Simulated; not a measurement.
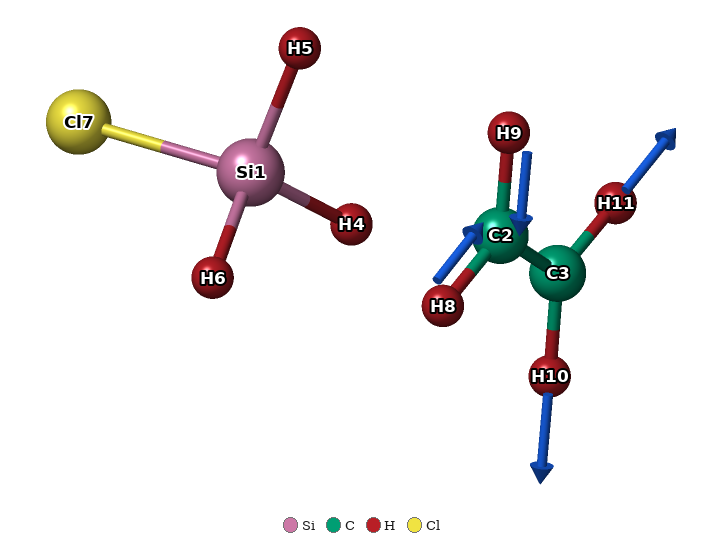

The arrows show one normal mode. Harmonic vibrations computed with RKS PBE0-D4/def2-TZVP at a stationary point of the same level. It is a saddle point of order 1.

Question: Describe the motion.

Answer: Mostly out-of-phase stretching of 4 C–H bonds.

Question: Estimate its harmonic wavenumber.

Answer: 3148 cm⁻¹; it is mode 24 of 27 counted from the lowest.

Cost: the PBE0-D4/def2-TZVP vibrational analysis behind this (11 atoms in its input) took 99 s of wall time on 4 threads of Arm Neoverse V2. The host was shared, so the time is rough. The program was a development build.
